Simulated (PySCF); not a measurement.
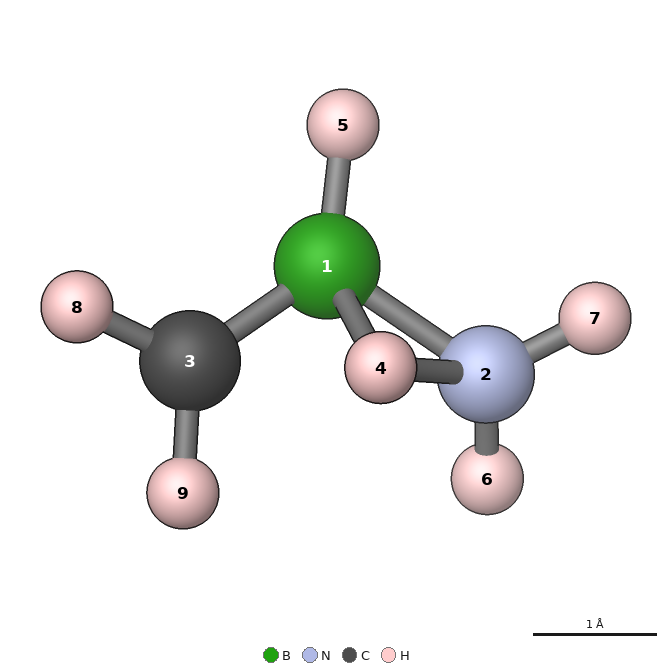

Source: calculation with PySCF.

The view is orthographic, and the bar gives the scale. Geometry: start.

Write Cartesian coordinates in Å in the frame of the picture: x to the right, y up, z towards the viewer, origin at the mean of the atomic positions.

```xyz
9
CH6BN
B   -0.11   0.63  -0.23
N    1.19  -0.25  -0.25
C   -1.24  -0.14   0.27
H    0.33  -0.20   0.74
H    0.02   1.79  -0.36
H    1.20  -1.11  -0.79
H    2.08   0.21  -0.26
H   -2.16   0.30   0.60
H   -1.30  -1.22   0.27
```

Time and hardware: the PBE0-D4/def2-SVP run behind this (9 atoms in its input) took 48 s on 4 threads of Arm Neoverse V1. The host was shared with other jobs.
